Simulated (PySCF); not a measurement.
# CH3B2Br2F: core binding energies at several levels of theory, part 2 of 3

PySCF 2.14.0. Atoms count from 0.

**6. Core-electron binding energies: PBE, X2C**

Job settings and geometry (Å):

```
{"job": {"kind": "xps", "xc": "PBE"}, "charge": 0, "multiplicity": 1}
F     -1.993683    -0.361508     0.898676
B     -1.202276     0.369340     0.139884
Br    -1.521564     2.257358     0.111984
C     -0.029438    -0.294631    -0.649355
B      1.147657    -0.448288     0.360287
Br     2.625507     0.751419     0.338533
H     -0.375263    -1.305879    -0.926795
H      0.244272     0.300996    -1.529449
H      1.158722    -1.291903     1.220067
```

Level: delta-SCF UKS PBE, pcX-2 on the ionised atom, pcseg-1 elsewhere, spin-free X2C.

Output:

```text
ground state, core basis on atom 0 (F), 156 functions
  cycle   1  E = -5385.98681154  |g| = 6.09e-01
  cycle   2  E = -5385.84010250  |g| = 1.13e+00
  cycle   3  E = -5386.05388147  |g| = 1.82e-01
  cycle   4  E = -5386.06071100  |g| = 3.35e-02
  cycle   5  E = -5386.06094355  |g| = 1.13e-02
  cycle   6  E = -5386.06098376  |g| = 2.96e-03
  cycle   7  E = -5386.06098290  |g| = 1.43e-03
  cycle   8  E = -5386.06099044  |g| = 2.51e-04
  E(ground) = -5386.06833587 Eh
hole in F 1s of atom 0
  cycle   1  E = -5359.70723283  |g| = 2.62e+00
  cycle   2  E = -5358.00605583  |g| = 2.70e+00
  cycle   3  E = -5359.86254113  |g| = 1.01e+00
  cycle   4  E = -5360.41309153  |g| = 5.86e-01
  cycle   5  E = -5360.57552025  |g| = 2.44e-01
  cycle   6  E = -5360.61485659  |g| = 7.59e-02
  cycle   7  E = -5360.61799996  |g| = 3.08e-02
  cycle   8  E = -5360.61855953  |g| = 8.04e-03
  cycle   9  E = -5360.61860284  |g| = 2.60e-03
  cycle  10  E = -5360.61860622  |g| = 5.15e-04
  cycle  11  E = -5360.61860811  |g| = 1.16e-04
  E(ion) = -5360.62622195 Eh   <S^2> = 0.7540   hole on atom = 1.000   binding energy = 692.315 eV
ground state, core basis on atom 1 (B), 156 functions
  cycle   1  E = -5386.00898336  |g| = 1.04e-01
  cycle   2  E = -5386.00506489  |g| = 1.77e-01
  cycle   3  E = -5386.01017901  |g| = 1.91e-02
  cycle   4  E = -5386.01023042  |g| = 8.25e-03
  cycle   5  E = -5386.01024660  |g| = 9.24e-04
  cycle   6  E = -5386.01024980  |g| = 3.30e-04
  E(ground) = -5386.01855745 Eh
hole in B 1s of atom 1
  cycle   1  E = -5378.31402846  |g| = 1.19e+00
  cycle   2  E = -5374.89525124  |g| = 2.63e+00
  cycle   3  E = -5378.56938321  |g| = 4.92e-01
  cycle   4  E = -5378.10684505  |g| = 9.05e-01
  cycle   5  E = -5378.72281939  |g| = 1.28e-01
  cycle   6  E = -5378.70073240  |g| = 2.06e-01
  cycle   7  E = -5378.73962425  |g| = 4.34e-02
  cycle   8  E = -5378.74046515  |g| = 1.96e-02
  cycle   9  E = -5378.74069876  |g| = 1.10e-02
  cycle  10  E = -5378.74076202  |g| = 1.29e-03
  cycle  11  E = -5378.74076304  |g| = 5.01e-04
  cycle  12  E = -5378.74076337  |g| = 2.80e-04
  E(ion) = -5378.74909109 Eh   <S^2> = 0.8288   hole on atom = 1.000   binding energy = 197.812 eV
ground state, core basis on atom 3 (C), 156 functions
  cycle   1  E = -5386.00953096  |g| = 7.37e-02
  cycle   2  E = -5386.00928528  |g| = 4.14e-02
  cycle   3  E = -5386.00911968  |g| = 5.04e-02
  cycle   4  E = -5386.00961537  |g| = 3.23e-03
  cycle   5  E = -5386.00961472  |g| = 4.21e-04
  E(ground) = -5386.01776444 Eh
hole in C 1s of atom 3
  cycle   1  E = -5374.79605590  |g| = 1.53e+00
  cycle   2  E = -5373.33608763  |g| = 2.24e+00
  cycle   3  E = -5375.17219447  |g| = 5.36e-01
  cycle   4  E = -5375.18609395  |g| = 5.23e-01
  cycle   5  E = -5375.35757895  |g| = 7.74e-02
  cycle   6  E = -5375.35900430  |g| = 5.74e-02
  cycle   7  E = -5375.36063248  |g| = 9.82e-03
  cycle   8  E = -5375.36068241  |g| = 3.35e-03
  cycle   9  E = -5375.36068400  |g| = 1.23e-03
  cycle  10  E = -5375.36068703  |g| = 2.04e-04
  E(ion) = -5375.36878868 Eh   <S^2> = 0.7597   hole on atom = 1.000   binding energy = 289.773 eV
ground state, core basis on atom 4 (B), 156 functions
  cycle   1  E = -5386.00554659  |g| = 5.69e-02
  cycle   2  E = -5386.00540740  |g| = 2.62e-02
  cycle   3  E = -5386.00527810  |g| = 3.26e-02
  cycle   4  E = -5386.00561820  |g| = 4.43e-03
  cycle   5  E = -5386.00562898  |g| = 6.39e-04
  cycle   6  E = -5386.00562722  |g| = 1.97e-04
  E(ground) = -5386.01362179 Eh
hole in B 1s of atom 4
  cycle   1  E = -5378.35512042  |g| = 1.18e+00
  cycle   2  E = -5375.35132858  |g| = 2.39e+00
  cycle   3  E = -5378.62047423  |g| = 4.90e-01
  cycle   4  E = -5378.46730026  |g| = 6.23e-01
  cycle   5  E = -5378.77254046  |g| = 1.47e-01
  cycle   6  E = -5378.77997012  |g| = 1.36e-01
  cycle   7  E = -5378.79231014  |g| = 4.20e-02
  cycle   8  E = -5378.79297010  |g| = 2.24e-02
  cycle   9  E = -5378.79345016  |g| = 4.56e-03
  cycle  10  E = -5378.79347282  |g| = 1.99e-03
  cycle  11  E = -5378.79347393  |g| = 7.77e-04
  cycle  12  E = -5378.79347402  |g| = 7.83e-04
  cycle  13  E = -5378.79347221  |g| = 3.23e-04
  E(ion) = -5378.80148613 Eh   <S^2> = 0.8510   hole on atom = 1.000   binding energy = 196.252 eV
```

Run time: 27 s. Hardware: 1 thread of Arm Neoverse N1, shared host; peak memory 0.51 GiB.

The holes in one table. −ε is the ground-state orbital energy:

```
     hole  stands for               environment          ΔSCF (eV)  −ε (eV)   ⟨S²⟩
F1s on F0          F0      fluorine bonded to B             692.32    661.5  0.754
B1s on B1          B1  boron bonded to C, Br, F             197.81    180.1  0.829
C1s on C3          C3     sp3 CH2 bonded to 2 B             289.77    269.2  0.760
B1s on B4          B4  boron bonded to C, Br, H  196.25 (doubtful)    178.8  0.851
```

Doubtful: the ion did not converge, its hole moved, or its ⟨S²⟩ is well above 0.75.

**7. X-ray photoelectron lines: HF, X2C**

Settings changed since step 6:

```diff
@@ -1,2 +1,2 @@
-{"job": {"kind": "xps", "xc": "PBE"}, "charge": 0, "multiplicity": 1}
+{"job": {"kind": "xps", "xc": "HF"}, "charge": 0, "multiplicity": 1}
 F     -1.993683    -0.361508     0.898676
```

Level: delta-SCF UKS HF, pcX-2 on the ionised atom, pcseg-1 elsewhere, spin-free X2C.

Output:

```text
ground state, core basis on atom 0 (F), 156 functions
  cycle   1  E = -5382.36322462  |g| = 6.22e-01
  cycle   2  E = -5382.45198309  |g| = 3.60e-01
  cycle   3  E = -5382.47836235  |g| = 5.84e-02
  cycle   4  E = -5382.47979667  |g| = 1.73e-02
  cycle   5  E = -5382.47991020  |g| = 4.50e-03
  cycle   6  E = -5382.47992145  |g| = 1.23e-03
  cycle   7  E = -5382.47992257  |g| = 3.65e-04
  E(ground) = -5382.47992257 Eh
hole in F 1s of atom 0
  cycle   1  E = -5356.12538701  |g| = 2.56e+00
  cycle   2  E = -5356.79627171  |g| = 1.15e+00
  cycle   3  E = -5357.01200013  |g| = 7.99e-02
  cycle   4  E = -5357.01362004  |g| = 1.70e-02
  cycle   5  E = -5357.01379374  |g| = 7.78e-03
  cycle   6  E = -5357.01383447  |g| = 2.33e-03
  cycle   7  E = -5357.01383854  |g| = 5.19e-04
  cycle   8  E = -5357.01383881  |g| = 1.90e-04
  E(ion) = -5357.01383881 Eh   <S^2> = 0.7604   hole on atom = 1.000   binding energy = 692.967 eV
ground state, core basis on atom 1 (B), 156 functions
  cycle   1  E = -5382.42625230  |g| = 6.36e-02
  cycle   2  E = -5382.42666413  |g| = 3.90e-02
  cycle   3  E = -5382.42688940  |g| = 2.68e-03
  cycle   4  E = -5382.42689159  |g| = 5.28e-04
  cycle   5  E = -5382.42689173  |g| = 1.98e-04
  E(ground) = -5382.42689173 Eh
hole in B 1s of atom 1
  cycle   1  E = -5374.68907241  |g| = 1.16e+00
  cycle   2  E = -5374.83954925  |g| = 7.27e-01
  cycle   3  E = -5375.06803832  |g| = 1.87e-01
  cycle   4  E = -5375.08601468  |g| = 2.82e-02
  cycle   5  E = -5375.08710401  |g| = 1.59e-02
  cycle   6  E = -5375.08755856  |g| = 9.28e-03
  cycle   7  E = -5375.08775777  |g| = 4.55e-03
  cycle   8  E = -5375.08782255  |g| = 2.18e-03
  cycle   9  E = -5375.08783967  |g| = 1.11e-03
  cycle  10  E = -5375.08784407  |g| = 5.67e-04
  cycle  11  E = -5375.08784539  |g| = 2.64e-04
  E(ion) = -5375.08784539 Eh   <S^2> = 0.7915   hole on atom = 1.000   binding energy = 199.706 eV
ground state, core basis on atom 3 (C), 156 functions
  cycle   1  E = -5382.42414815  |g| = 2.59e-02
  cycle   2  E = -5382.42420858  |g| = 5.94e-03
  cycle   3  E = -5382.42421379  |g| = 3.18e-03
  cycle   4  E = -5382.42421558  |g| = 3.63e-04
  E(ground) = -5382.42421558 Eh
hole in C 1s of atom 3
  cycle   1  E = -5371.19026847  |g| = 1.50e+00
  cycle   2  E = -5371.54822701  |g| = 7.54e-01
  cycle   3  E = -5371.73991714  |g| = 1.07e-01
  cycle   4  E = -5371.74464133  |g| = 2.52e-02
  cycle   5  E = -5371.74508402  |g| = 1.43e-02
  cycle   6  E = -5371.74539156  |g| = 7.27e-03
  cycle   7  E = -5371.74550487  |g| = 2.41e-03
  cycle   8  E = -5371.74551461  |g| = 7.77e-04
  cycle   9  E = -5371.74551556  |g| = 2.70e-04
  E(ion) = -5371.74551556 Eh   <S^2> = 0.7786   hole on atom = 1.000   binding energy = 290.582 eV
ground state, core basis on atom 4 (B), 156 functions
  cycle   1  E = -5382.42000824  |g| = 2.51e-02
  cycle   2  E = -5382.42009245  |g| = 4.36e-03
  cycle   3  E = -5382.42009727  |g| = 1.64e-03
  cycle   4  E = -5382.42009806  |g| = 2.53e-04
  E(ground) = -5382.42009806 Eh
hole in B 1s of atom 4
  cycle   1  E = -5374.73528057  |g| = 1.15e+00
  cycle   2  E = -5374.86908736  |g| = 7.43e-01
  cycle   3  E = -5375.12567577  |g| = 1.90e-01
  cycle   4  E = -5375.14590329  |g| = 2.72e-02
  cycle   5  E = -5375.14707849  |g| = 1.55e-02
  cycle   6  E = -5375.14766464  |g| = 8.82e-03
  cycle   7  E = -5375.14790607  |g| = 4.96e-03
  cycle   8  E = -5375.14799539  |g| = 2.95e-03
  cycle   9  E = -5375.14803727  |g| = 2.00e-03
  cycle  10  E = -5375.14806021  |g| = 1.34e-03
  cycle  11  E = -5375.14807451  |g| = 8.45e-04
  cycle  12  E = -5375.14808095  |g| = 5.18e-04
  cycle  13  E = -5375.14808384  |g| = 2.33e-04
  E(ion) = -5375.14808384 Eh   <S^2> = 0.8162   hole on atom = 1.000   binding energy = 197.882 eV
```

It took 53 s on 1 thread of Arm Neoverse N1, shared host; peak memory 0.66 GiB.

The holes in one table. −ε is the ground-state orbital energy:

```
     hole  stands for               environment  ΔSCF (eV)  −ε (eV)   ⟨S²⟩
F1s on F0          F0      fluorine bonded to B     692.97    717.1  0.760
B1s on B1          B1  boron bonded to C, Br, F     199.71    210.6  0.792
C1s on C3          C3     sp3 CH2 bonded to 2 B     290.58    305.7  0.779
B1s on B4          B4  boron bonded to C, Br, H     197.88    209.1  0.816
```

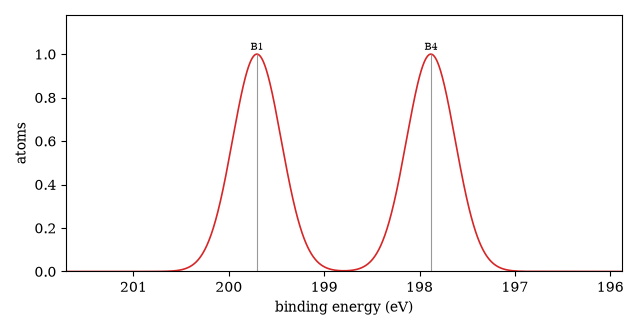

The B1s photoelectron lines, weighted by the number of atoms. Lines are broadened to a width of 0.60 eV (Gaussian).

**8. X-ray photoelectron lines: SCAN, X2C**

Settings changed since step 7:

```diff
@@ -1,2 +1,2 @@
-{"job": {"kind": "xps", "xc": "HF"}, "charge": 0, "multiplicity": 1}
+{"job": {"kind": "xps", "basis": "pcX-1"}, "charge": 0, "multiplicity": 1}
 F     -1.993683    -0.361508     0.898676
```

Method: delta-SCF UKS SCAN, pcX-1 on the ionised atom, pcseg-1 elsewhere, spin-free X2C.

Output:

```text
ground state, core basis on atom 0 (F), 135 functions
  cycle   1  E = -5386.80026400  |g| = 6.42e-01
  cycle   2  E = -5386.69843477  |g| = 1.04e+00
  cycle   3  E = -5386.87070100  |g| = 1.61e-01
  cycle   4  E = -5386.87585456  |g| = 2.82e-02
  cycle   5  E = -5386.87600958  |g| = 8.98e-03
  cycle   6  E = -5386.87602585  |g| = 3.29e-03
  cycle   7  E = -5386.87603278  |g| = 1.72e-03
  cycle   8  E = -5386.87603037  |g| = 2.69e-04
  E(ground) = -5387.16799495 Eh
hole in F 1s of atom 0
  cycle   1  E = -5360.49290899  |g| = 2.57e+00
  cycle   2  E = -5359.81803806  |g| = 2.29e+00
  cycle   3  E = -5361.04120664  |g| = 6.81e-01
  cycle   4  E = -5361.20294454  |g| = 5.13e-01
  cycle   5  E = -5361.36464883  |g| = 1.12e-01
  cycle   6  E = -5361.37165683  |g| = 5.46e-02
  cycle   7  E = -5361.37335562  |g| = 1.77e-02
  cycle   8  E = -5361.37355080  |g| = 4.30e-03
  cycle   9  E = -5361.37356447  |g| = 1.38e-03
  cycle  10  E = -5361.37356156  |g| = 3.58e-04
  E(ion) = -5361.67023631 Eh   <S^2> = 0.7560   hole on atom = 1.000   binding energy = 693.829 eV
ground state, core basis on atom 1 (B), 135 functions
  cycle   1  E = -5386.87441180  |g| = 3.26e-02
  cycle   2  E = -5386.87418836  |g| = 4.52e-02
  cycle   3  E = -5386.87450418  |g| = 8.17e-03
  cycle   4  E = -5386.87452727  |g| = 2.37e-03
  cycle   5  E = -5386.87451909  |g| = 3.20e-04
  E(ground) = -5387.16653679 Eh
hole in B 1s of atom 1
  cycle   1  E = -5379.15249206  |g| = 1.17e+00
  cycle   2  E = -5376.48457638  |g| = 2.27e+00
  cycle   3  E = -5379.38502775  |g| = 4.99e-01
  cycle   4  E = -5379.47588706  |g| = 3.89e-01
  cycle   5  E = -5379.55610257  |g| = 1.51e-01
  cycle   6  E = -5379.56610180  |g| = 3.88e-02
  cycle   7  E = -5379.56651118  |g| = 2.82e-02
  cycle   8  E = -5379.56720231  |g| = 9.77e-03
  cycle   9  E = -5379.56729215  |g| = 3.29e-03
  cycle  10  E = -5379.56731577  |g| = 2.32e-03
  cycle  11  E = -5379.56731835  |g| = 1.02e-03
  cycle  12  E = -5379.56732067  |g| = 2.41e-04
  E(ion) = -5379.85746395 Eh   <S^2> = 0.8826   hole on atom = 1.000   binding energy = 198.890 eV
ground state, core basis on atom 3 (C), 135 functions
  cycle   1  E = -5386.87726584  |g| = 3.14e-02
  cycle   2  E = -5386.87712296  |g| = 3.67e-02
  cycle   3  E = -5386.87745128  |g| = 4.99e-03
  cycle   4  E = -5386.87744659  |g| = 4.50e-03
  cycle   5  E = -5386.87745128  |g| = 3.12e-04
  E(ground) = -5387.16761626 Eh
hole in C 1s of atom 3
  cycle   1  E = -5375.63250536  |g| = 1.51e+00
  cycle   2  E = -5374.75169197  |g| = 1.88e+00
  cycle   3  E = -5376.06564815  |g| = 4.70e-01
  cycle   4  E = -5376.12356263  |g| = 3.44e-01
  cycle   5  E = -5376.19635359  |g| = 5.15e-02
  cycle   6  E = -5376.19748383  |g| = 2.23e-02
  cycle   7  E = -5376.19778134  |g| = 6.68e-03
  cycle   8  E = -5376.19780264  |g| = 2.23e-03
  cycle   9  E = -5376.19779938  |g| = 1.64e-03
  cycle  10  E = -5376.19779987  |g| = 4.85e-04
  E(ion) = -5376.48519052 Eh   <S^2> = 0.7653   hole on atom = 1.000   binding energy = 290.684 eV
ground state, core basis on atom 4 (B), 135 functions
  cycle   1  E = -5386.87412444  |g| = 3.46e-02
  cycle   2  E = -5386.87385560  |g| = 4.24e-02
  cycle   3  E = -5386.87433881  |g| = 8.09e-03
  cycle   4  E = -5386.87434975  |g| = 4.67e-03
  cycle   5  E = -5386.87435367  |g| = 3.82e-04
  E(ground) = -5387.16584416 Eh
hole in B 1s of atom 4
  cycle   1  E = -5379.20166505  |g| = 1.16e+00
  cycle   2  E = -5376.68682647  |g| = 2.15e+00
  cycle   3  E = -5379.44917792  |g| = 4.93e-01
  cycle   4  E = -5379.59160346  |g| = 2.33e-01
  cycle   5  E = -5379.60884098  |g| = 1.66e-01
  cycle   6  E = -5379.62712474  |g| = 3.39e-02
  cycle   7  E = -5379.62758804  |g| = 3.23e-02
  cycle   8  E = -5379.62851121  |g| = 1.33e-02
  cycle   9  E = -5379.62869726  |g| = 8.27e-03
  cycle  10  E = -5379.62883402  |g| = 4.13e-03
  cycle  11  E = -5379.62886460  |g| = 1.96e-03
  cycle  12  E = -5379.62886937  |g| = 1.30e-03
  cycle  13  E = -5379.62886900  |g| = 5.08e-04
  cycle  14  E = -5379.62886897  |g| = 1.84e-04
  E(ion) = -5379.91746849 Eh   <S^2> = 0.9394   hole on atom = 1.000   binding energy = 197.238 eV
```

Run time: 32 s. Hardware: 1 thread of Arm Neoverse N1, shared host; peak memory 0.47 GiB.

Binding energies by hole, beside the orbital energy of the ground state; the difference holds orbital relaxation and, for a density functional, its self-interaction error:

```
     hole  stands for               environment          ΔSCF (eV)  −ε (eV)   ⟨S²⟩
F1s on F0          F0      fluorine bonded to B             693.83    667.4  0.756
B1s on B1          B1  boron bonded to C, Br, F  198.89 (doubtful)    183.2  0.883
C1s on C3          C3     sp3 CH2 bonded to 2 B             290.68    273.6  0.765
B1s on B4          B4  boron bonded to C, Br, H  197.24 (doubtful)    181.8  0.939
```

Doubtful: the ion did not converge, its hole moved, or its ⟨S²⟩ is well above 0.75.

**9. Core holes by ΔSCF: SCAN, X2C**

Settings changed since step 8:

```diff
@@ -1,2 +1,2 @@
-{"job": {"kind": "xps", "basis": "pcX-1"}, "charge": 0, "multiplicity": 1}
+{"job": {"kind": "xps", "basis": "def2-TZVP"}, "charge": 0, "multiplicity": 1}
 F     -1.993683    -0.361508     0.898676
```

Level: delta-SCF UKS SCAN, def2-TZVP on the ionised atom, pcseg-1 elsewhere, spin-free X2C.

Output:

```text
ground state, core basis on atom 0 (F), 142 functions
  cycle   1  E = -5386.85690357  |g| = 6.49e-01
  cycle   2  E = -5386.73832474  |g| = 1.10e+00
  cycle   3  E = -5386.92991479  |g| = 1.70e-01
  cycle   4  E = -5386.93584968  |g| = 2.73e-02
  cycle   5  E = -5386.93601983  |g| = 9.04e-03
  cycle   6  E = -5386.93603947  |g| = 2.46e-03
  cycle   7  E = -5386.93603610  |g| = 1.58e-03
  cycle   8  E = -5386.93604774  |g| = 2.58e-04
  E(ground) = -5387.22753165 Eh
hole in F 1s of atom 0
  cycle   1  E = -5360.54796983  |g| = 2.46e+00
  cycle   2  E = -5359.88422615  |g| = 2.08e+00
  cycle   3  E = -5361.04284708  |g| = 7.20e-01
  cycle   4  E = -5361.28245273  |g| = 4.57e-01
  cycle   5  E = -5361.40473332  |g| = 1.22e-01
  cycle   6  E = -5361.41377837  |g| = 4.92e-02
  cycle   7  E = -5361.41507547  |g| = 1.76e-02
  cycle   8  E = -5361.41526643  |g| = 4.58e-03
  cycle   9  E = -5361.41528125  |g| = 1.46e-03
  cycle  10  E = -5361.41528067  |g| = 3.67e-04
  E(ion) = -5361.71228564 Eh   <S^2> = 0.7557   hole on atom = 1.000   binding energy = 694.305 eV
ground state, core basis on atom 1 (B), 142 functions
  cycle   1  E = -5386.89459566  |g| = 1.16e-01
  cycle   2  E = -5386.88967344  |g| = 2.08e-01
  cycle   3  E = -5386.89671342  |g| = 6.79e-03
  cycle   4  E = -5386.89672138  |g| = 3.39e-03
  cycle   5  E = -5386.89672110  |g| = 6.91e-04
  cycle   6  E = -5386.89672738  |g| = 2.91e-04
  E(ground) = -5387.18856776 Eh
hole in B 1s of atom 1
  cycle   1  E = -5379.17521736  |g| = 1.15e+00
  cycle   2  E = -5376.54316991  |g| = 2.14e+00
  cycle   3  E = -5379.36115228  |g| = 5.45e-01
  cycle   4  E = -5379.53155068  |g| = 2.87e-01
  cycle   5  E = -5379.55678981  |g| = 1.96e-01
  cycle   6  E = -5379.57775923  |g| = 2.37e-02
  cycle   7  E = -5379.57801448  |g| = 1.91e-02
  cycle   8  E = -5379.57834868  |g| = 7.28e-03
  cycle   9  E = -5379.57842771  |g| = 4.61e-03
  cycle  10  E = -5379.57846074  |g| = 4.07e-03
  cycle  11  E = -5379.57847325  |g| = 1.52e-03
  cycle  12  E = -5379.57847182  |g| = 5.83e-04
  cycle  13  E = -5379.57847292  |g| = 2.68e-04
  E(ion) = -5379.86935852 Eh   <S^2> = 0.8572   hole on atom = 1.000   binding energy = 199.166 eV
ground state, core basis on atom 3 (C), 142 functions
  cycle   1  E = -5386.89538252  |g| = 2.52e-02
  cycle   2  E = -5386.89518157  |g| = 3.95e-02
  cycle   3  E = -5386.89548784  |g| = 3.91e-03
  cycle   4  E = -5386.89549548  |g| = 2.24e-03
  cycle   5  E = -5386.89550390  |g| = 3.79e-04
  E(ground) = -5387.18601229 Eh
hole in C 1s of atom 3
  cycle   1  E = -5375.64945107  |g| = 1.47e+00
  cycle   2  E = -5374.76295230  |g| = 1.78e+00
  cycle   3  E = -5376.04236199  |g| = 5.09e-01
  cycle   4  E = -5376.13434950  |g| = 3.31e-01
  cycle   5  E = -5376.20068143  |g| = 4.94e-02
  cycle   6  E = -5376.20172589  |g| = 2.11e-02
  cycle   7  E = -5376.20199631  |g| = 6.83e-03
  cycle   8  E = -5376.20201909  |g| = 2.01e-03
  cycle   9  E = -5376.20202410  |g| = 1.60e-03
  cycle  10  E = -5376.20202498  |g| = 5.79e-04
  cycle  11  E = -5376.20202292  |g| = 1.54e-04
  E(ion) = -5376.48947027 Eh   <S^2> = 0.7646   hole on atom = 1.000   binding energy = 291.068 eV
ground state, core basis on atom 4 (B), 142 functions
  cycle   1  E = -5386.89108895  |g| = 3.21e-02
  cycle   2  E = -5386.89062671  |g| = 4.75e-02
  cycle   3  E = -5386.89134520  |g| = 5.85e-03
  cycle   4  E = -5386.89135762  |g| = 2.26e-03
  cycle   5  E = -5386.89136298  |g| = 5.93e-04
  cycle   6  E = -5386.89136268  |g| = 1.35e-04
  E(ground) = -5387.18274397 Eh
hole in B 1s of atom 4
  cycle   1  E = -5379.21689395  |g| = 1.14e+00
  cycle   2  E = -5376.74067432  |g| = 2.01e+00
  cycle   3  E = -5379.40325284  |g| = 5.57e-01
  cycle   4  E = -5379.60744913  |g| = 1.78e-01
  cycle   5  E = -5379.59628256  |g| = 2.09e-01
  cycle   6  E = -5379.63024568  |g| = 2.92e-02
  cycle   7  E = -5379.63087385  |g| = 2.28e-02
  cycle   8  E = -5379.63124098  |g| = 1.12e-02
  cycle   9  E = -5379.63141541  |g| = 8.86e-03
  cycle  10  E = -5379.63160419  |g| = 5.88e-03
  cycle  11  E = -5379.63166946  |g| = 2.86e-03
  cycle  12  E = -5379.63167621  |g| = 2.37e-03
  cycle  13  E = -5379.63168253  |g| = 7.83e-04
  cycle  14  E = -5379.63168208  |g| = 6.31e-04
  cycle  15  E = -5379.63168146  |g| = 1.61e-04
  E(ion) = -5379.92086684 Eh   <S^2> = 0.9191   hole on atom = 1.000   binding energy = 197.606 eV
```

Run time: 38 s. Hardware: 1 thread of Arm Neoverse N1, shared host; peak memory 0.47 GiB.

The holes in one table. −ε is the ground-state orbital energy:

```
     hole  stands for               environment          ΔSCF (eV)  −ε (eV)   ⟨S²⟩
F1s on F0          F0      fluorine bonded to B             694.31    667.7  0.756
B1s on B1          B1  boron bonded to C, Br, F  199.17 (doubtful)    183.2  0.857
C1s on C3          C3     sp3 CH2 bonded to 2 B             291.07    273.6  0.765
B1s on B4          B4  boron bonded to C, Br, H  197.61 (doubtful)    181.9  0.919
```

Doubtful: the ion did not converge, its hole moved, or its ⟨S²⟩ is well above 0.75.

(Continued in part 3 of 3.)
